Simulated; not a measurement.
Molecular dynamics of AlNH$_{2}$Cl$_{2}$ (part 1 of 3)

System: AlNH$_{2}$Cl$_{2}$.
Method: RKS PBE0-D4/STO-3G.

It belongs to a series of runs on one base structure; here: dynamics from the start.

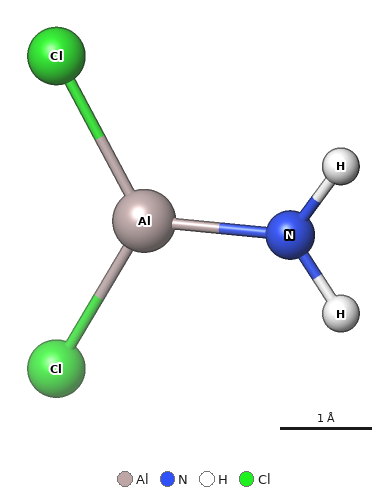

**Figure 1.** The structure as given in the input (ball-and-stick view, seen at a tilt). Sticks mark near contacts. Bond lengths as drawn: Al–Cl 2.07 Å, Al–N 1.70 Å and H–N 1.03 Å.

The input:
```yaml
crystal:
  periodic: [false, false, false]
  atoms:
    - { symbol: Al, position_ang: [0.0, 0.0, 0.057471] }
    - { symbol: "N", position_ang: [0.0, 0.0, 1.761433] }
    - { symbol: H, position_ang: [-0.844298, -0.048078, 2.351704] }
    - { symbol: H, position_ang: [0.844298, 0.048078, 2.351704] }
    - { symbol: Cl, position_ang: [1.792906, 0.100052, -0.966156] }
    - { symbol: Cl, position_ang: [-1.792906, -0.100052, -0.966156] }
basis:
  gaussian: { orbitals: STO-3G }
hamiltonian:
  xc: pbe0
  dispersion: d4
md:
  timestep: 0.5
  n_steps: 250
  ensemble: nve
  temperature: 700.0
  initial_velocities: maxwell_boltzmann
  seed: 66892
  masses: [{ species: H, mass: 3.016 }]
```

Machine: 1 thread of AMD EPYC (Zen 3), 32 GiB of memory available, shared host.

Run as:
```bash
dft run input.yaml --threads 1 --pin off --max-ram 2048MiB --backend cpu --events-out ev --progress --plain --runs-dir out
```

What the program printed:
```
Engine: dft, x86_64-unknown-linux-gnu
Functional definition: PBE0
  parameter a = 0.25
  parameter kappa = 0.804
  parameter beta = 0.06672455060314922
  exchange = (1 - a)*pbe_x(kappa = kappa, mu = beta*pi^2/3) + a*exact_x
  correlation = pbe_c(beta = beta)
432 factors; integrals over basis functions are off by at most 1.1e-5 eV
mean field evaluation 1: about -32783.0852 eV, gradient 3.0e1 eV
mean field evaluation 2: about -32782.7018 eV, gradient 3.5e1 eV
mean field evaluation 4: about -32786.4831 eV, gradient 7.3e-1 eV
mean field evaluation 8: about -32786.4763 eV, gradient 1.1e-3 eV
mean field -32786.47634346 eV, -1204.8807821503 hartree, gradient 1.7e-5 eV, S^2 0.000000; 0 other end points of the search recorded, 0 dependent functions left out
the calculation of the forces begins
reference -32786.47635965 eV, -1204.8807827454 hartree; 28, 28 occupied and 6, 6 virtual orbitals, 432 factors
md step     0: t =     0.00 fs  T =   700.0 K  F+E_penalty+E_count = -32786.60346873 eV  E_kin = 0.361928 eV  conserved = -32786.24154073 eV  (21 SCF iters)
these checks for a lower state are left out or cut short: starts, cluster_reference, orbital_swaps, neighbouring_geometries, increment
432 factors; integrals over basis functions are off by at most 1.1e-5 eV
mean field evaluation 16: about -32786.4752 eV, gradient 7.7e-2 eV
mean field -32786.47518886 eV, -1204.8807397194 hartree, gradient 6.7e-6 eV, S^2 0.000000; 0 other end points of the search recorded, 0 dependent functions left out
the calculation of the forces begins
reference -32786.47520504 eV, -1204.8807403143 hartree; 28, 28 occupied and 6, 6 virtual orbitals, 432 factors
md step     1: t =     0.50 fs  T =   698.0 K  F+E_penalty+E_count = -32786.60242868 eV  E_kin = 0.360891 eV  conserved = -32786.24153807 eV  (24 SCF iters)
[... from here on the SCF iterations and repeated set-up lines of each step are left out, up to the last step ...]
md step     2: t =     1.00 fs  T =   692.1 K  F+E_penalty+E_count = -32786.59939715 eV  E_kin = 0.357867 eV  conserved = -32786.24153036 eV  (24 SCF iters)
md step     3: t =     1.50 fs  T =   682.7 K  F+E_penalty+E_count = -32786.59449943 eV  E_kin = 0.352981 eV  conserved = -32786.24151875 eV  (24 SCF iters)
md step     4: t =     2.00 fs  T =   670.0 K  F+E_penalty+E_count = -32786.58792520 eV  E_kin = 0.346421 eV  conserved = -32786.24150460 eV  (24 SCF iters)
md step     5: t =     2.50 fs  T =   654.5 K  F+E_penalty+E_count = -32786.57990564 eV  E_kin = 0.338416 eV  conserved = -32786.24148967 eV  (24 SCF iters)
md step     6: t =     3.00 fs  T =   636.7 K  F+E_penalty+E_count = -32786.57068864 eV  E_kin = 0.329213 eV  conserved = -32786.24147538 eV  (24 SCF iters)
md step     7: t =     3.50 fs  T =   617.1 K  F+E_penalty+E_count = -32786.56051719 eV  E_kin = 0.319055 eV  conserved = -32786.24146214 eV  (24 SCF iters)
md step     8: t =     4.00 fs  T =   596.0 K  F+E_penalty+E_count = -32786.54961684 eV  E_kin = 0.308166 eV  conserved = -32786.24145042 eV  (24 SCF iters)
md step     9: t =     4.50 fs  T =   573.9 K  F+E_penalty+E_count = -32786.53819036 eV  E_kin = 0.296750 eV  conserved = -32786.24143987 eV  (24 SCF iters)
md step    10: t =     5.00 fs  T =   551.2 K  F+E_penalty+E_count = -32786.52642218 eV  E_kin = 0.284992 eV  conserved = -32786.24142972 eV  (24 SCF iters)
md step    11: t =     5.50 fs  T =   528.1 K  F+E_penalty+E_count = -32786.51448909 eV  E_kin = 0.273070 eV  conserved = -32786.24141926 eV  (24 SCF iters)
md step    12: t =     6.00 fs  T =   505.1 K  F+E_penalty+E_count = -32786.50257217 eV  E_kin = 0.261164 eV  conserved = -32786.24140779 eV  (24 SCF iters)
md step    13: t =     6.50 fs  T =   482.5 K  F+E_penalty+E_count = -32786.49086677 eV  E_kin = 0.249472 eV  conserved = -32786.24139504 eV  (19 SCF iters)
md step    14: t =     7.00 fs  T =   460.7 K  F+E_penalty+E_count = -32786.47958601 eV  E_kin = 0.238205 eV  conserved = -32786.24138134 eV  (19 SCF iters)
md step    15: t =     7.50 fs  T =   440.2 K  F+E_penalty+E_count = -32786.46895624 eV  E_kin = 0.227589 eV  conserved = -32786.24136738 eV  (19 SCF iters)
md step    16: t =     8.00 fs  T =   421.3 K  F+E_penalty+E_count = -32786.45920505 eV  E_kin = 0.217851 eV  conserved = -32786.24135434 eV  (19 SCF iters)
md step    17: t =     8.50 fs  T =   404.6 K  F+E_penalty+E_count = -32786.45054314 eV  E_kin = 0.209200 eV  conserved = -32786.24134352 eV  (19 SCF iters)
md step    18: t =     9.00 fs  T =   390.3 K  F+E_penalty+E_count = -32786.44314390 eV  E_kin = 0.201808 eV  conserved = -32786.24133614 eV  (20 SCF iters)
md step    19: t =     9.50 fs  T =   378.7 K  F+E_penalty+E_count = -32786.43712397 eV  E_kin = 0.195791 eV  conserved = -32786.24133302 eV  (19 SCF iters)
md step    20: t =    10.00 fs  T =   369.8 K  F+E_penalty+E_count = -32786.43252880 eV  E_kin = 0.191194 eV  conserved = -32786.24133490 eV  (19 SCF iters)
md step    21: t =    10.50 fs  T =   363.6 K  F+E_penalty+E_count = -32786.42932420 eV  E_kin = 0.187983 eV  conserved = -32786.24134162 eV  (19 SCF iters)
md step    22: t =    11.00 fs  T =   359.8 K  F+E_penalty+E_count = -32786.42739780 eV  E_kin = 0.186045 eV  conserved = -32786.24135289 eV  (19 SCF iters)
md step    23: t =    11.50 fs  T =   358.2 K  F+E_penalty+E_count = -32786.42656712 eV  E_kin = 0.185200 eV  conserved = -32786.24136705 eV  (17 SCF iters)
md step    24: t =    12.00 fs  T =   358.2 K  F+E_penalty+E_count = -32786.42659827 eV  E_kin = 0.185215 eV  conserved = -32786.24138300 eV  (19 SCF iters)
md step    25: t =    12.50 fs  T =   359.4 K  F+E_penalty+E_count = -32786.42722724 eV  E_kin = 0.185828 eV  conserved = -32786.24139919 eV  (19 SCF iters)
md step    26: t =    13.00 fs  T =   361.2 K  F+E_penalty+E_count = -32786.42818517 eV  E_kin = 0.186771 eV  conserved = -32786.24141411 eV  (19 SCF iters)
md step    27: t =    13.50 fs  T =   363.2 K  F+E_penalty+E_count = -32786.42922212 eV  E_kin = 0.187796 eV  conserved = -32786.24142586 eV  (19 SCF iters)
md step    28: t =    14.00 fs  T =   365.0 K  F+E_penalty+E_count = -32786.43012997 eV  E_kin = 0.188695 eV  conserved = -32786.24143484 eV  (19 SCF iters)
md step    29: t =    14.50 fs  T =   366.1 K  F+E_penalty+E_count = -32786.43075245 eV  E_kin = 0.189312 eV  conserved = -32786.24144012 eV  (19 SCF iters)
md step    30: t =    15.00 fs  T =   366.6 K  F+E_penalty+E_count = -32786.43099303 eV  E_kin = 0.189551 eV  conserved = -32786.24144209 eV  (19 SCF iters)
md step    31: t =    15.50 fs  T =   366.3 K  F+E_penalty+E_count = -32786.43081009 eV  E_kin = 0.189369 eV  conserved = -32786.24144123 eV  (19 SCF iters)
md step    32: t =    16.00 fs  T =   365.1 K  F+E_penalty+E_count = -32786.43020622 eV  E_kin = 0.188767 eV  conserved = -32786.24143876 eV  (19 SCF iters)
md step    33: t =    16.50 fs  T =   363.2 K  F+E_penalty+E_count = -32786.42921095 eV  E_kin = 0.187775 eV  conserved = -32786.24143585 eV  (19 SCF iters)
md step    34: t =    17.00 fs  T =   360.6 K  F+E_penalty+E_count = -32786.42786248 eV  E_kin = 0.186429 eV  conserved = -32786.24143354 eV  (19 SCF iters)
md step    35: t =    17.50 fs  T =   357.3 K  F+E_penalty+E_count = -32786.42619152 eV  E_kin = 0.184759 eV  conserved = -32786.24143248 eV  (19 SCF iters)
md step    36: t =    18.00 fs  T =   353.5 K  F+E_penalty+E_count = -32786.42421076 eV  E_kin = 0.182778 eV  conserved = -32786.24143282 eV  (19 SCF iters)
md step    37: t =    18.50 fs  T =   349.1 K  F+E_penalty+E_count = -32786.42191208 eV  E_kin = 0.180478 eV  conserved = -32786.24143428 eV  (18 SCF iters)
md step    38: t =    19.00 fs  T =   343.9 K  F+E_penalty+E_count = -32786.41927133 eV  E_kin = 0.177835 eV  conserved = -32786.24143609 eV  (19 SCF iters)
md step    39: t =    19.50 fs  T =   338.1 K  F+E_penalty+E_count = -32786.41625950 eV  E_kin = 0.174822 eV  conserved = -32786.24143733 eV  (19 SCF iters)
md step    40: t =    20.00 fs  T =   331.5 K  F+E_penalty+E_count = -32786.41285686 eV  E_kin = 0.171420 eV  conserved = -32786.24143712 eV  (20 SCF iters)
md step    41: t =    20.50 fs  T =   324.2 K  F+E_penalty+E_count = -32786.40906664 eV  E_kin = 0.167632 eV  conserved = -32786.24143488 eV  (19 SCF iters)
md step    42: t =    21.00 fs  T =   316.2 K  F+E_penalty+E_count = -32786.40492473 eV  E_kin = 0.163494 eV  conserved = -32786.24143026 eV  (19 SCF iters)
md step    43: t =    21.50 fs  T =   307.7 K  F+E_penalty+E_count = -32786.40050376 eV  E_kin = 0.159080 eV  conserved = -32786.24142349 eV  (19 SCF iters)
md step    44: t =    22.00 fs  T =   298.8 K  F+E_penalty+E_count = -32786.39590991 eV  E_kin = 0.154495 eV  conserved = -32786.24141517 eV  (19 SCF iters)
md step    45: t =    22.50 fs  T =   289.9 K  F+E_penalty+E_count = -32786.39127333 eV  E_kin = 0.149867 eV  conserved = -32786.24140588 eV  (19 SCF iters)
md step    46: t =    23.00 fs  T =   281.1 K  F+E_penalty+E_count = -32786.38673550 eV  E_kin = 0.145338 eV  conserved = -32786.24139722 eV  (18 SCF iters)
md step    47: t =    23.50 fs  T =   272.8 K  F+E_penalty+E_count = -32786.38243154 eV  E_kin = 0.141042 eV  conserved = -32786.24138986 eV  (18 SCF iters)
md step    48: t =    24.00 fs  T =   265.1 K  F+E_penalty+E_count = -32786.37847604 eV  E_kin = 0.137091 eV  conserved = -32786.24138459 eV  (18 SCF iters)
md step    49: t =    24.50 fs  T =   258.3 K  F+E_penalty+E_count = -32786.37495037 eV  E_kin = 0.133568 eV  conserved = -32786.24138188 eV  (18 SCF iters)
md step    50: t =    25.00 fs  T =   252.4 K  F+E_penalty+E_count = -32786.37189519 eV  E_kin = 0.130513 eV  conserved = -32786.24138184 eV  (18 SCF iters)
md step    51: t =    25.50 fs  T =   247.4 K  F+E_penalty+E_count = -32786.36930897 eV  E_kin = 0.127925 eV  conserved = -32786.24138415 eV  (18 SCF iters)
md step    52: t =    26.00 fs  T =   243.2 K  F+E_penalty+E_count = -32786.36715283 eV  E_kin = 0.125765 eV  conserved = -32786.24138817 eV  (18 SCF iters)
md step    53: t =    26.50 fs  T =   239.8 K  F+E_penalty+E_count = -32786.36536165 eV  E_kin = 0.123968 eV  conserved = -32786.24139358 eV  (18 SCF iters)
md step    54: t =    27.00 fs  T =   236.8 K  F+E_penalty+E_count = -32786.36385625 eV  E_kin = 0.122458 eV  conserved = -32786.24139814 eV  (18 SCF iters)
md step    55: t =    27.50 fs  T =   234.3 K  F+E_penalty+E_count = -32786.36256391 eV  E_kin = 0.121162 eV  conserved = -32786.24140187 eV  (18 SCF iters)
md step    56: t =    28.00 fs  T =   232.1 K  F+E_penalty+E_count = -32786.36142952 eV  E_kin = 0.120026 eV  conserved = -32786.24140306 eV  (18 SCF iters)
md step    57: t =    28.50 fs  T =   230.2 K  F+E_penalty+E_count = -32786.36043083 eV  E_kin = 0.119029 eV  conserved = -32786.24140217 eV  (18 SCF iters)
md step    58: t =    29.00 fs  T =   228.6 K  F+E_penalty+E_count = -32786.35958055 eV  E_kin = 0.118181 eV  conserved = -32786.24139921 eV  (18 SCF iters)
md step    59: t =    29.50 fs  T =   227.3 K  F+E_penalty+E_count = -32786.35892441 eV  E_kin = 0.117530 eV  conserved = -32786.24139487 eV  (18 SCF iters)
md step    60: t =    30.00 fs  T =   226.6 K  F+E_penalty+E_count = -32786.35852982 eV  E_kin = 0.117140 eV  conserved = -32786.24139026 eV  (18 SCF iters)
md step    61: t =    30.50 fs  T =   226.4 K  F+E_penalty+E_count = -32786.35846836 eV  E_kin = 0.117082 eV  conserved = -32786.24138657 eV  (18 SCF iters)
md step    62: t =    31.00 fs  T =   227.1 K  F+E_penalty+E_count = -32786.35879601 eV  E_kin = 0.117411 eV  conserved = -32786.24138518 eV  (20 SCF iters)
md step    63: t =    31.50 fs  T =   228.5 K  F+E_penalty+E_count = -32786.35953386 eV  E_kin = 0.118147 eV  conserved = -32786.24138682 eV  (17 SCF iters)
md step    64: t =    32.00 fs  T =   230.7 K  F+E_penalty+E_count = -32786.36065592 eV  E_kin = 0.119264 eV  conserved = -32786.24139179 eV  (17 SCF iters)
md step    65: t =    32.50 fs  T =   233.4 K  F+E_penalty+E_count = -32786.36208489 eV  E_kin = 0.120685 eV  conserved = -32786.24139953 eV  (17 SCF iters)
md step    66: t =    33.00 fs  T =   236.5 K  F+E_penalty+E_count = -32786.36369909 eV  E_kin = 0.122290 eV  conserved = -32786.24140913 eV  (17 SCF iters)
md step    67: t =    33.50 fs  T =   239.7 K  F+E_penalty+E_count = -32786.36534739 eV  E_kin = 0.123928 eV  conserved = -32786.24141934 eV  (17 SCF iters)
md step    68: t =    34.00 fs  T =   242.6 K  F+E_penalty+E_count = -32786.36686965 eV  E_kin = 0.125441 eV  conserved = -32786.24142860 eV  (17 SCF iters)
md step    69: t =    34.50 fs  T =   245.0 K  F+E_penalty+E_count = -32786.36811901 eV  E_kin = 0.126683 eV  conserved = -32786.24143583 eV  (17 SCF iters)
md step    70: t =    35.00 fs  T =   246.7 K  F+E_penalty+E_count = -32786.36897996 eV  E_kin = 0.127540 eV  conserved = -32786.24144026 eV  (17 SCF iters)
md step    71: t =    35.50 fs  T =   247.4 K  F+E_penalty+E_count = -32786.36938028 eV  E_kin = 0.127939 eV  conserved = -32786.24144170 eV  (17 SCF iters)
md step    72: t =    36.00 fs  T =   247.3 K  F+E_penalty+E_count = -32786.36929435 eV  E_kin = 0.127854 eV  conserved = -32786.24144046 eV  (17 SCF iters)
md step    73: t =    36.50 fs  T =   246.2 K  F+E_penalty+E_count = -32786.36873843 eV  E_kin = 0.127301 eV  conserved = -32786.24143726 eV  (17 SCF iters)
md step    74: t =    37.00 fs  T =   244.3 K  F+E_penalty+E_count = -32786.36775928 eV  E_kin = 0.126326 eV  conserved = -32786.24143307 eV  (17 SCF iters)
md step    75: t =    37.50 fs  T =   241.7 K  F+E_penalty+E_count = -32786.36641907 eV  E_kin = 0.124990 eV  conserved = -32786.24142889 eV  (17 SCF iters)
md step    76: t =    38.00 fs  T =   238.6 K  F+E_penalty+E_count = -32786.36477945 eV  E_kin = 0.123354 eV  conserved = -32786.24142561 eV  (17 SCF iters)
md step    77: t =    38.50 fs  T =   234.9 K  F+E_penalty+E_count = -32786.36288822 eV  E_kin = 0.121464 eV  conserved = -32786.24142418 eV  (18 SCF iters)
md step    78: t =    39.00 fs  T =   230.8 K  F+E_penalty+E_count = -32786.36076812 eV  E_kin = 0.119344 eV  conserved = -32786.24142366 eV  (18 SCF iters)
md step    79: t =    39.50 fs  T =   226.3 K  F+E_penalty+E_count = -32786.35841732 eV  E_kin = 0.116992 eV  conserved = -32786.24142504 eV  (18 SCF iters)
md step    80: t =    40.00 fs  T =   221.2 K  F+E_penalty+E_count = -32786.35580845 eV  E_kin = 0.114381 eV  conserved = -32786.24142750 eV  (18 SCF iters)
md step    81: t =    40.50 fs  T =   215.6 K  F+E_penalty+E_count = -32786.35289903 eV  E_kin = 0.111469 eV  conserved = -32786.24142999 eV  (18 SCF iters)
md step    82: t =    41.00 fs  T =   209.3 K  F+E_penalty+E_count = -32786.34964471 eV  E_kin = 0.108213 eV  conserved = -32786.24143168 eV  (18 SCF iters)
md step    83: t =    41.50 fs  T =   202.3 K  F+E_penalty+E_count = -32786.34601434 eV  E_kin = 0.104583 eV  conserved = -32786.24143172 eV  (19 SCF iters)
md step    84: t =    42.00 fs  T =   194.5 K  F+E_penalty+E_count = -32786.34200455 eV  E_kin = 0.100575 eV  conserved = -32786.24142917 eV  (19 SCF iters)
md step    85: t =    42.50 fs  T =   186.1 K  F+E_penalty+E_count = -32786.33765226 eV  E_kin = 0.096229 eV  conserved = -32786.24142372 eV  (20 SCF iters)
md step    86: t =    43.00 fs  T =   177.2 K  F+E_penalty+E_count = -32786.33304048 eV  E_kin = 0.091625 eV  conserved = -32786.24141533 eV  (19 SCF iters)
md step    87: t =    43.50 fs  T =   168.1 K  F+E_penalty+E_count = -32786.32829807 eV  E_kin = 0.086893 eV  conserved = -32786.24140467 eV  (19 SCF iters)
md step    88: t =    44.00 fs  T =   159.0 K  F+E_penalty+E_count = -32786.32359125 eV  E_kin = 0.082199 eV  conserved = -32786.24139265 eV  (19 SCF iters)
md step    89: t =    44.50 fs  T =   150.3 K  F+E_penalty+E_count = -32786.31910905 eV  E_kin = 0.077729 eV  conserved = -32786.24138029 eV  (19 SCF iters)
md step    90: t =    45.00 fs  T =   142.5 K  F+E_penalty+E_count = -32786.31504530 eV  E_kin = 0.073676 eV  conserved = -32786.24136887 eV  (19 SCF iters)
md step    91: t =    45.50 fs  T =   135.8 K  F+E_penalty+E_count = -32786.31157905 eV  E_kin = 0.070220 eV  conserved = -32786.24135945 eV  (19 SCF iters)
md step    92: t =    46.00 fs  T =   130.6 K  F+E_penalty+E_count = -32786.30885839 eV  E_kin = 0.067506 eV  conserved = -32786.24135268 eV  (19 SCF iters)
md step    93: t =    46.50 fs  T =   127.0 K  F+E_penalty+E_count = -32786.30698992 eV  E_kin = 0.065641 eV  conserved = -32786.24134875 eV  (19 SCF iters)
md step    94: t =    47.00 fs  T =   125.1 K  F+E_penalty+E_count = -32786.30603559 eV  E_kin = 0.064688 eV  conserved = -32786.24134741 eV  (19 SCF iters)
md step    95: t =    47.50 fs  T =   125.1 K  F+E_penalty+E_count = -32786.30601714 eV  E_kin = 0.064669 eV  conserved = -32786.24134805 eV  (19 SCF iters)
md step    96: t =    48.00 fs  T =   126.8 K  F+E_penalty+E_count = -32786.30692608 eV  E_kin = 0.065576 eV  conserved = -32786.24134989 eV  (19 SCF iters)
md step    97: t =    48.50 fs  T =   130.3 K  F+E_penalty+E_count = -32786.30873649 eV  E_kin = 0.067385 eV  conserved = -32786.24135179 eV  (19 SCF iters)
md step    98: t =    49.00 fs  T =   135.5 K  F+E_penalty+E_count = -32786.31141904 eV  E_kin = 0.070066 eV  conserved = -32786.24135340 eV  (19 SCF iters)
md step    99: t =    49.50 fs  T =   142.3 K  F+E_penalty+E_count = -32786.31494997 eV  E_kin = 0.073596 eV  conserved = -32786.24135434 eV  (18 SCF iters)
md step   100: t =    50.00 fs  T =   150.8 K  F+E_penalty+E_count = -32786.31931673 eV  E_kin = 0.077962 eV  conserved = -32786.24135465 eV  (18 SCF iters)
md step   101: t =    50.50 fs  T =   160.8 K  F+E_penalty+E_count = -32786.32451741 eV  E_kin = 0.083163 eV  conserved = -32786.24135470 eV  (19 SCF iters)
md step   102: t =    51.00 fs  T =   172.5 K  F+E_penalty+E_count = -32786.33055500 eV  E_kin = 0.089200 eV  conserved = -32786.24135510 eV  (19 SCF iters)
md step   103: t =    51.50 fs  T =   185.8 K  F+E_penalty+E_count = -32786.33742786 eV  E_kin = 0.096071 eV  conserved = -32786.24135656 eV  (19 SCF iters)
md step   104: t =    52.00 fs  T =   200.7 K  F+E_penalty+E_count = -32786.34511816 eV  E_kin = 0.103758 eV  conserved = -32786.24135981 eV  (19 SCF iters)
md step   105: t =    52.50 fs  T =   217.0 K  F+E_penalty+E_count = -32786.35358054 eV  E_kin = 0.112215 eV  conserved = -32786.24136541 eV  (19 SCF iters)
md step   106: t =    53.00 fs  T =   234.7 K  F+E_penalty+E_count = -32786.36273289 eV  E_kin = 0.121359 eV  conserved = -32786.24137368 eV  (19 SCF iters)
md step   107: t =    53.50 fs  T =   253.5 K  F+E_penalty+E_count = -32786.37245106 eV  E_kin = 0.131066 eV  conserved = -32786.24138464 eV  (21 SCF iters)
md step   108: t =    54.00 fs  T =   273.0 K  F+E_penalty+E_count = -32786.38256859 eV  E_kin = 0.141171 eV  conserved = -32786.24139794 eV  (19 SCF iters)
md step   109: t =    54.50 fs  T =   293.0 K  F+E_penalty+E_count = -32786.39288195 eV  E_kin = 0.151469 eV  conserved = -32786.24141292 eV  (19 SCF iters)
md step   110: t =    55.00 fs  T =   312.8 K  F+E_penalty+E_count = -32786.40316121 eV  E_kin = 0.161733 eV  conserved = -32786.24142859 eV  (24 SCF iters)
md step   111: t =    55.50 fs  T =   332.1 K  F+E_penalty+E_count = -32786.41316513 eV  E_kin = 0.171721 eV  conserved = -32786.24144369 eV  (24 SCF iters)
md step   112: t =    56.00 fs  T =   350.5 K  F+E_penalty+E_count = -32786.42265959 eV  E_kin = 0.181202 eV  conserved = -32786.24145726 eV  (24 SCF iters)
md step   113: t =    56.50 fs  T =   367.4 K  F+E_penalty+E_count = -32786.43143633 eV  E_kin = 0.189968 eV  conserved = -32786.24146847 eV  (24 SCF iters)
md step   114: t =    57.00 fs  T =   382.7 K  F+E_penalty+E_count = -32786.43932889 eV  E_kin = 0.197853 eV  conserved = -32786.24147561 eV  (24 SCF iters)
md step   115: t =    57.50 fs  T =   396.0 K  F+E_penalty+E_count = -32786.44622839 eV  E_kin = 0.204750 eV  conserved = -32786.24147878 eV  (24 SCF iters)
md step   116: t =    58.00 fs  T =   407.3 K  F+E_penalty+E_count = -32786.45208881 eV  E_kin = 0.210611 eV  conserved = -32786.24147787 eV  (24 SCF iters)
md step   117: t =    58.50 fs  T =   416.7 K  F+E_penalty+E_count = -32786.45692801 eV  E_kin = 0.215455 eV  conserved = -32786.24147327 eV  (24 SCF iters)
md step   118: t =    59.00 fs  T =   424.3 K  F+E_penalty+E_count = -32786.46082133 eV  E_kin = 0.219356 eV  conserved = -32786.24146573 eV  (24 SCF iters)
md step   119: t =    59.50 fs  T =   430.2 K  F+E_penalty+E_count = -32786.46388977 eV  E_kin = 0.222434 eV  conserved = -32786.24145620 eV  (24 SCF iters)
md step   120: t =    60.00 fs  T =   434.9 K  F+E_penalty+E_count = -32786.46628534 eV  E_kin = 0.224840 eV  conserved = -32786.24144563 eV  (24 SCF iters)
md step   121: t =    60.50 fs  T =   438.5 K  F+E_penalty+E_count = -32786.46817622 eV  E_kin = 0.226741 eV  conserved = -32786.24143484 eV  (24 SCF iters)
```

Time and hardware: the PBE0-D4/STO-3G dynamics run behind this (6 atoms in its input) took 9.2 min of wall time on one thread of AMD EPYC 7R43 (Zen 3). The machine was shared with other jobs. The program was a development build.
